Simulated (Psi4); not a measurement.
## Run report: C₂H₆O, single-point calculation

C₂H₆O, computed with PBE/def2-TZVPP, RKS, dispersion D4 (Psi4 1.11).

The geometry was optimised with PBE0/def2-TZVP (4 decimals).

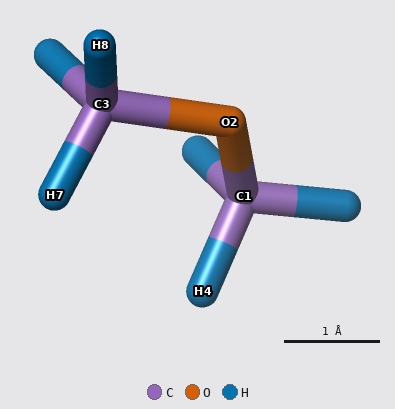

**Figure 1.** The structure (stick view, seen at a tilt; atoms are numbered from 1 in the order of the input). Bond lengths as drawn: C–H 1.09 to 1.10 Å and C–O 1.40 Å.

### Input (calc.py)
```python
import psi4
from rdkit import Chem

psi4.set_memory('3300 MB')
psi4.set_num_threads(2)
psi4.core.set_output_file('psi4.out', False)

rd = Chem.SDMolSupplier('c2h6o.sdf', removeHs=False, sanitize=False)[0]
xyz = rd.GetConformer().GetPositions()
atoms = '\n'.join(f'{a.GetSymbol()} {x:.4f} {y:.4f} {z:.4f}' for a, (x, y, z) in zip(rd.GetAtoms(), xyz))
mol = psi4.geometry('0 1\n' + atoms + '\nsymmetry c1')

psi4.set_options({
    'basis': 'def2-TZVPP',
    'scf_type': 'df',
    'dft_radial_points': 99,
    'dft_spherical_points': 590,
})

e = psi4.energy('pbe-d4', molecule=mol)
print(f'pbe-d4 energy: {e:.10f} Eh')
```

### File c2h6o.sdf
```

     RDKit          3D

  9  8  0  0  0  0  0  0  0  0999 V2000
   -0.3885    0.8701   -0.6404 C   0  0  0  0  0  0  0  0  0  0  0  0
    0.5988   -0.1198   -0.5950 O   0  0  0  0  0  0  0  0  0  0  0  0
    0.5207   -0.8887    0.5708 C   0  0  0  0  0  0  0  0  0  0  0  0
   -1.3984    0.4354   -0.6191 H   0  0  0  0  0  0  0  0  0  0  0  0
   -0.2618    1.4221   -1.5719 H   0  0  0  0  0  0  0  0  0  0  0  0
   -0.2984    1.5701    0.2029 H   0  0  0  0  0  0  0  0  0  0  0  0
   -0.4460   -1.4069    0.6496 H   0  0  0  0  0  0  0  0  0  0  0  0
    1.3171   -1.6322    0.5315 H   0  0  0  0  0  0  0  0  0  0  0  0
    0.6539   -0.2722    1.4716 H   0  0  0  0  0  0  0  0  0  0  0  0
  2  1  1  0
  3  2  1  0
  4  1  1  0
  5  1  1  0
  6  1  1  0
  7  3  1  0
  8  3  1  0
  9  3  1  0
M  END
$$$$
```

Launched with:
```bash
python calc.py
```

### The program's output
```
=> Loading Basis Set <=

    Name: DEF2-TZVPP
    Role: ORBITAL
    Keyword: BASIS

   => PBE-D4(BJ,EEQ)ATM: Empirical Dispersion <=

        a1 =       0.385750
        a2 =       4.806885
       alp =      16.000000
        s6 =       1.000000
        s8 =       0.959481
        s9 =       1.000000
        ga =       3.000000
        gc =       2.000000
        wf =       6.000000

         ---------------------------------------------------------
                                   SCF
                              RKS Reference
                        2 Threads,   3147 MiB Core
         ---------------------------------------------------------

  ==> Geometry <==

    Molecular point group: c1
    Full point group: C1

    Geometry (in Angstrom), charge = 0, multiplicity = 1:

       Center              X                  Y                   Z               Mass
    ------------   -----------------  -----------------  -----------------  -----------------
         C           -0.621487129948     0.914020478208    -0.430105006051    12.000000000000
         O            0.365812870052    -0.075879521792    -0.384705006051    15.994914619570
         C            0.287712870052    -0.844779521792     0.781094993949    12.000000000000
         H           -1.631387129948     0.479320478208    -0.408805006051     1.007825032230
         H           -0.494787129948     1.466020478208    -1.361605006051     1.007825032230
         H           -0.531387129948     1.614020478208     0.413194993949     1.007825032230
         H           -0.678987129948    -1.362979521792     0.859894993949     1.007825032230
         H            1.084112870052    -1.588279521792     0.741794993949     1.007825032230
         H            0.420912870052    -0.228279521792     1.681894993949     1.007825032230

  Running in c1 symmetry.

  Rotational constants: A =      1.31868  B =      0.33944  C =      0.30075 [cm^-1]
  Rotational constants: A =  39533.02451  B =  10176.05512  C =   9016.35421 [MHz]
  Nuclear repulsion =   84.359683434985158

  Charge       = 0
  Multiplicity = 1
  Electrons    = 26
  Nalpha       = 13
  Nbeta        = 13

  ==> Algorithm <==

  SCF Algorithm Type is DF.
  DIIS enabled.
  MOM disabled.
  Fractional occupation disabled.
  Guess Type is SAD.
  Energy threshold   = 1.00e-06
  Density threshold  = 1.00e-06
  Integral threshold = 1.00e-12

  ==> Primary Basis <==

  Basis Set: DEF2-TZVPP
    Blend: DEF2-TZVPP
    Number of shells: 69
    Number of basis functions: 177
    Number of Cartesian functions: 198
    Spherical Harmonics?: true
    Max angular momentum: 3

  ==> DFT Potential <==

   => LibXC <=

    Version 7.1.2

   => Composite Functional: PBE-D4BJEEQATM <=

    PBE GGA Exchange-Correlation Functional

    Deriv               =              1
    GGA                 =           TRUE
    Meta                =          FALSE

    Exchange Hybrid     =          FALSE
    MP2 Hybrid          =          FALSE

   => Exchange Functionals <=

    1.0000     XC_GGA_X_PBE

   => Correlation Functionals <=

    1.0000     XC_GGA_C_PBE

   => LibXC Density Thresholds  <==

    XC_GGA_C_PBE:  1.00E-12
    XC_GGA_X_PBE:  1.00E-15

   => Molecular Quadrature <=

    Radial Scheme          =       TREUTLER
    Pruning Scheme         =           NONE
    Nuclear Scheme         =       TREUTLER

    Blocking Scheme        =         OCTREE
    BS radius alpha        =              1
    Pruning alpha          =              1
    Radial Points          =             99
    Spherical Points       =            590
    Total Points           =         498836
    Total Blocks           =           3543
    Max Points             =            256
    Max Functions          =            176
    Weights Tolerance      =       1.00E-15

   => Loading Basis Set <=

    Name: (DEF2-TZVPP AUX)
    Role: JKFIT
    Keyword: DF_BASIS_SCF

  ==> Integral Setup <==

  DFHelper Memory: AOs need 0.085 GiB; user supplied 0.222 GiB.
  SCF_SUBTYPE=INCORE selected. In-core MEM_DF algorithm will be used.
  Using in-core AOs.

  ==> MemDFJK: Density-Fitted J/K Matrices <==

    J tasked:                   Yes
    K tasked:                    No
    wK tasked:                   No
    Memory [MiB]:               227
    Algorithm:                 Core
    Schwarz Cutoff:           1E-12
    Mask sparsity (%):       0.9001
    Fitting Condition:        1E-10

   => Auxiliary Basis Set <=

  Basis Set: (DEF2-TZVPP AUX)
    Blend: DEF2-UNIVERSAL-JKFIT
    Number of shells: 111
    Number of basis functions: 335
    Number of Cartesian functions: 391
    Spherical Harmonics?: true
    Max angular momentum: 4

  Cached 100.0% of DFT collocation blocks in 2.083 [GiB].

  Minimum eigenvalue in the overlap matrix is 4.3098347829E-04.
  Reciprocal condition number of the overlap matrix is 5.2206029316E-05.
    Using symmetric orthogonalization.

  ==> Pre-Iterations <==

  SCF Guess: Superposition of Atomic Densities via on-the-fly atomic UHF (no occupation information).

   -------------------------
    Irrep   Nso     Nmo
   -------------------------
     A        177     177
   -------------------------
    Total     177     177
   -------------------------

  ==> Iterations <==

                           Total Energy        Delta E     RMS |[F,P]|

   @DF-RKS iter SAD:  -154.36640877087748   -1.54366e+02   0.00000e+00
   @DF-RKS iter   1:  -154.48162617886430   -1.15217e-01   5.16099e-03 DIIS/ADIIS
   @DF-RKS iter   2:  -153.81899713242549    6.62629e-01   8.08125e-03 DIIS/ADIIS
   @DF-RKS iter   3:  -154.85723882887973   -1.03824e+00   1.79202e-03 DIIS/ADIIS
   @DF-RKS iter   4:  -154.88828024129506   -3.10414e-02   7.05194e-04 DIIS/ADIIS
   @DF-RKS iter   5:  -154.89376374127329   -5.48350e-03   9.60713e-05 DIIS
   @DF-RKS iter   6:  -154.89389265744310   -1.28916e-04   1.65471e-05 DIIS
   @DF-RKS iter   7:  -154.89389694682296   -4.28938e-06   3.85359e-06 DIIS
   @DF-RKS iter   8:  -154.89389722336824   -2.76545e-07   3.87106e-07 DIIS
  Energy and wave function converged.

  ==> Post-Iterations <==

   Electrons on quadrature grid:
      Ntotal   =   26.0000003326 ; deviation = 3.326e-07

    Orbital Energies [Eh]
    ---------------------

    Doubly Occupied:

       1A    -18.754921     2A     -9.918534     3A     -9.918517
       4A     -0.954807     5A     -0.657292     6A     -0.573705
       7A     -0.434894     8A     -0.424465     9A     -0.421442
      10A     -0.349252    11A     -0.332931    12A     -0.277527
      13A     -0.213991

    Virtual:

      14A      0.021393    15A      0.058386    16A      0.061934
      17A      0.082781    18A      0.088429    19A      0.107663
      20A      0.124623    21A      0.154570    22A      0.172746
      23A      0.188665    24A      0.206239    25A      0.272629
      26A      0.291617    27A      0.292599    28A      0.318320
      29A      0.377194    30A      0.392134    31A      0.397595
      32A      0.407137    33A      0.425701    34A      0.427651
      35A      0.437366    36A      0.467247    37A      0.479800
      38A      0.602767    39A      0.605246    40A      0.625706
      41A      0.643937    42A      0.746912    43A      0.794236
      44A      0.811613    45A      0.852026    46A      0.861975
      47A      0.898443    48A      0.903841    49A      0.909550
      50A      0.931820    51A      0.964943    52A      0.993485
      53A      1.007190    54A      1.050641    55A      1.083824
      56A      1.102933    57A      1.149609    58A      1.178664
      59A      1.205189    60A      1.334667    61A      1.341040
      62A      1.348792    63A      1.356094    64A      1.366152
      65A      1.390642    66A      1.391569    67A      1.426090
      68A      1.471826    69A      1.548639    70A      1.590008
      71A      1.673240    72A      1.779486    73A      1.801975
      74A      1.857035    75A      1.885332    76A      2.022819
      77A      2.038790    78A      2.085247    79A      2.264694
      80A      2.267200    81A      2.406936    82A      2.421522
      83A      2.451007    84A      2.492319    85A      2.544666
      86A      2.620468    87A      2.634258    88A      2.656613
      89A      2.682984    90A      2.721072    91A      2.721957
      92A      2.734237    93A      2.795983    94A      2.803461
      95A      2.816761    96A      2.839806    97A      2.841158
      98A      2.900653    99A      2.912417   100A      2.988736
     101A      3.000453   102A      3.087069   103A      3.120073
     104A      3.136341   105A      3.205973   106A      3.241870
     107A      3.248198   108A      3.328731   109A      3.349869
     110A      3.364412   111A      3.401832   112A      3.436451
     113A      3.482600   114A      3.511334   115A      3.551521
     116A      3.553344   117A      3.580757   118A      3.643846
     119A      3.682986   120A      3.690287   121A      3.720335
     122A      3.735898   123A      3.763936   124A      3.870653
     125A      3.930552   126A      3.938921   127A      3.951039
     128A      3.976022   129A      3.977598   130A      4.047606
     131A      4.080790   132A      4.087486   133A      4.132985
     134A      4.162170   135A      4.179562   136A      4.250929
     137A      4.353131   138A      4.390924   139A      4.423753
     140A      4.478021   141A      4.555789   142A      4.564522
     143A      4.664208   144A      4.790558   145A      4.816734
     146A      4.850479   147A      4.922199   148A      4.957366
     149A      4.957804   150A      4.993449   151A      5.055418
     152A      5.084770   153A      5.114408   154A      5.144737
     155A      5.172406   156A      5.214205   157A      5.224680
     158A      5.298877   159A      5.335712   160A      5.396924
     161A      5.497896   162A      5.578559   163A      5.586723
     164A      5.600721   165A      5.842258   166A      5.957571
     167A      5.999360   168A      6.233498   169A      6.244186
     170A      6.595279   171A      6.708890   172A      6.848399
     173A      7.166476   174A      7.242966   175A     23.194320
     176A     23.369233   177A     43.660047

    Final Occupation by Irrep:
              A
    DOCC [    13 ]
    NA   [    13 ]
    NB   [    13 ]

  @DF-RKS Final Energy:  -154.89389722336824

   => Energetics <=

    Nuclear Repulsion Energy =             84.3596834349851576
    One-Electron Energy =                -376.6813978977756392
    Two-Electron Energy =                 158.9220788592700728
    DFT Exchange-Correlation Energy =     -21.4905748626596527
    Empirical Dispersion Energy =          -0.0036867571881609
    VV10 Nonlocal Energy =                  0.0000000000000000
    Total Energy =                       -154.8938972233682421

Computation Completed

Properties will be evaluated at   0.000000,   0.000000,   0.000000 [a0]

Properties computed using the SCF density matrix

 Multipole Moments:

 ------------------------------------------------------------------------------------
     Multipole            Electronic (a.u.)      Nuclear  (a.u.)        Total (a.u.)
 ------------------------------------------------------------------------------------

 L = 1.  Multiply by 2.5417464519 to convert [e a0] to [Debye]
 Dipole X            :          1.4191551           -1.7152390           -0.2960839
 Dipole Y            :         -0.2942090            0.3557077            0.0614987
 Dipole Z            :         -1.4928093            1.8040645            0.3112552
 Magnitude           :                                                    0.4339672

 ------------------------------------------------------------------------------------

	total time  =         22 seconds =       0.37 minutes
```

### Standard output
```
pbe-d4 energy: -154.8938972234 Eh
```

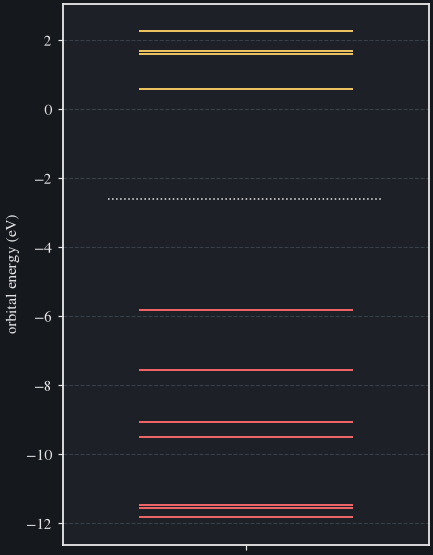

**Figure 2.** Orbital energies near the frontier; the dotted line parts filled from empty levels, and levels within 0.02 eV of each other stand side by side. Highest filled −5.82 eV, lowest empty 0.58 eV, 6.40 eV apart.

### Summary

| quantity | value |
| --- | --- |
| outcome | converged |
| total energy | −154.893897 hartree |
| dispersion energy | −0.003687 hartree |
| basis functions | 177 |
| HOMO | −5.82 eV |
| LUMO | 0.58 eV |
| dipole moment | 1.10 D |
| hardware | 2 threads of Intel Xeon @ 2.50GHz (Skylake/Cascade Lake), 176 GiB of memory available, shared host |
| wall time | 25 s (CPU time 75 s) |
| peak memory | 2.5 GiB |
